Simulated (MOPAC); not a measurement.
# CHI2 (SMILES I[CH]I): PM3

What is the vertical ionisation energy of CHI2 at PM3? 

Program for the calculation: MOPAC 23.2.5.

12 further runs of the same task are left out: 12 set aside as unsound or not needed.

### 1 The system as given

CHI2: 4 atoms, total charge 0, spin state doublet. As SMILES, `I[CH]I`. The shape was relaxed beforehand at PM3.

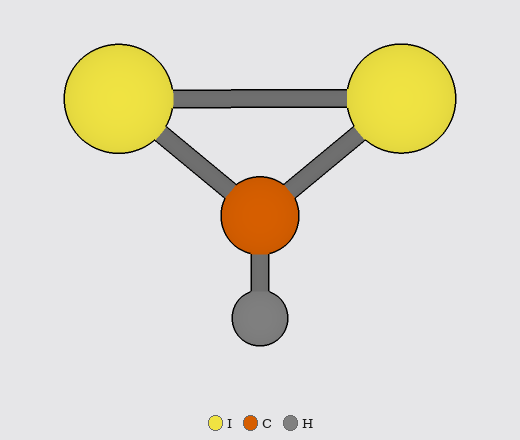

The structure, seen from a chosen angle (iodine yellow, carbon orange, hydrogen grey).

### 2 The harmonic vibrations at PM3

Contents of calc.mop:

```
PM3 FORCE THERMO(200,600,200) DOUBLET THREADS=1 AUX(PRECISION=6)
CHI2, PM3
I[CH]I
I     -1.553028 +1     0.040521 +1    -0.643103 +1
C      0.249265 +1     0.328711 +1    -0.007365 +1
I      0.664754 +1    -1.424340 +1     0.692392 +1
H      0.847047 +1     1.226081 +1    -0.015771 +1
```

The run is started by

```console
$ mopac calc.mop
```

calc.out:

```text
MOPAC v23.2.5
PM3 CALCULATION RESULTS
[...]
           Empirical Formula: C H I2  =     4 atoms
      MOLECULAR POINT GROUP   :   C2v
[...]
 DIPOLE           X         Y         Z       TOTAL
 POINT-CHG.    -0.136     0.163    -0.017     0.213
 HYBRID         0.098    -0.118    -0.022     0.154
 SUM           -0.038     0.046    -0.039     0.071
          GRADIENT NORM =   0.01545
[...]
          ZERO POINT ENERGY       9.026 KCAL/MOL
[...]
 FREQUENCY           120.87         C 2 -- H 4         +89.4% ( 99.8%)      0.0%
[...]
 FREQUENCY           156.94         I 1 -- C 2         +28.6% (161.5%)     23.0%
[...]
 FREQUENCY           845.09         I 1 -- C 2         +40.3% (130.2%)     57.1%
[...]
 FREQUENCY           918.75         C 2 -- H 4         +40.3% ( 92.3%)      0.0%
[...]
 FREQUENCY          1035.53         C 2 -- H 4         +60.9% ( 99.2%)      0.0%
[...]
 FREQUENCY          3236.65         C 2 -- H 4         +98.0% (100.0%)    100.0%
[...]
   TEMP. (K)   PARTITION FUNCTION   H.O.F.    ENTHALPY  HEAT CAPACITY ENTROPY
                                   KCAL/MOL   CAL/MOLE    CAL/K/MOL  CAL/K/MOL
 298.00  VIB.     0.4413D+01                   925.1309     5.2190     6.0544
         ROT.     0.1039D+06                   888.2803     2.9808    25.9346
         INT.     0.4583D+06                  1813.4112     8.1998    31.9890
         TRA.     0.4214D+28                  1480.4672     4.9680    42.6413
         TOT.                       69.727    3293.8783    13.1678    74.6302
 200.00  VIB.     0.2555D+01                   474.6236     4.0060     4.2373
         ROT.     0.5710D+05                   596.1613     2.9808    24.7459
[...]
           FORCE CONSTANT IN CARTESIAN COORDINATES (Millidynes/A)
    ATOM   CHEMICAL       X               Y               Z
   NUMBER   SYMBOL  FORCE CONSTANT  FORCE CONSTANT  FORCE CONSTANT
      1       I        6.054739        0.449819        0.003349
      2       C        7.639498        8.315775        0.026700
      3       I        0.743012        5.761546        0.003349
      4       H        2.698709        3.656870        0.006694
[...]
 * JOB ENDED NORMALLY *
[...]
```

Run time: 0.08 s. Hardware: 1 thread of Arm Neoverse V2, shared host.

### 3 The singlet cation: a single-point energy at PM3

Contents of mol.mop:

```
charge=1 disp 1scf singlet pm3 aux(precision=9) threads=1
CHI2

I     -1.553028 1     0.040521 1    -0.643103 1
C      0.249265 1     0.328711 1    -0.007365 1
I      0.664754 1    -1.424340 1     0.692392 1
H      0.847047 1     1.226081 1    -0.015771 1
```

The run is started by

```console
$ mopac mol.mop
```

mol.out, shortened:

```text
MOPAC v23.2.5
PM3 CALCULATION RESULTS
[...]
           Empirical Formula: C H I2  =     4 atoms
      MOLECULAR POINT GROUP   :   C2v
[...]
     SCF FIELD WAS ACHIEVED
[...]
                              SUM =        262.34176 KCAL/MOL = FINAL HEAT OF FORMATION
          TOTAL ENERGY            =       -701.44209 EV
          ELECTRONIC ENERGY       =      -1398.83864 EV
          CORE-CORE REPULSION     =        697.39655 EV
          COSMO AREA              =        116.17 SQUARE ANGSTROMS
          COSMO VOLUME            =        106.98 CUBIC ANGSTROMS
          IONIZATION POTENTIAL    =         13.685845 EV
          HOMO LUMO ENERGIES (EV) =        -13.686 -7.457
          NO. OF FILLED LEVELS    =          9
          MOLECULAR WEIGHT        =        266.8279         POINT GROUP:  C2v
[...]
                             CARTESIAN COORDINATES
   1    I       -1.553028000     0.040521000    -0.643103000
   2    C        0.249265000     0.328711000    -0.007365000
   3    I        0.664754000    -1.424340000     0.692392000
   4    H        0.847047000     1.226081000    -0.015771000
           Empirical Formula: C H I2  =     4 atoms
      MOLECULAR POINT GROUP   :   C2v
[...]
              NET ATOMIC CHARGES AND DIPOLE CONTRIBUTIONS
  ATOM NO.   TYPE          CHARGE      No. of ELECS.   s-Pop       p-Pop
    1          I           0.604381        6.3956     1.99299     4.40263
    2          C          -0.398333        4.3983     1.43013     2.96820
    3          I           0.604364        6.3956     1.99299     4.40265
    4          H           0.189589        0.8104     0.81041
 DIPOLE           X         Y         Z       TOTAL
 POINT-CHG.    -0.324    -0.462     0.032     0.565
 HYBRID         0.188     0.280    -0.004     0.337
 SUM           -0.137    -0.181     0.028     0.229
[...]
 * JOB ENDED NORMALLY *
[...]
```

It took 0.02 s on 1 thread of Arm Neoverse V2, shared host.

### 4 Outcome

Level: PM3.

```
                                          quantity           value
                     run 2, PM3: heat of formation   69.7 kcal/mol
            run 2, PM3: lowest harmonic wavenumber        121 cm⁻¹
           run 2, PM3: highest harmonic wavenumber       3237 cm⁻¹
                     run 2, PM3: zero-point energy     37.8 kJ/mol
                      singlet cation: total energy    -25.77752 Eh
                       singlet cation: HOMO energy       -13.69 eV
                       singlet cation: LUMO energy        -7.46 eV
                     singlet cation: HOMO–LUMO gap         6.23 eV
                 singlet cation: heat of formation  262.3 kcal/mol
vertical ionisation energy (to the singlet cation)        8.353 eV
```

**Reading.** The vertical ionisation energy comes to 8.35 eV (193 kcal/mol). Only the singlet of the ionised species was computed; a triplet could lie lower. All 6 modes (run 2, PM3) are real, so the shape is a minimum at this level.
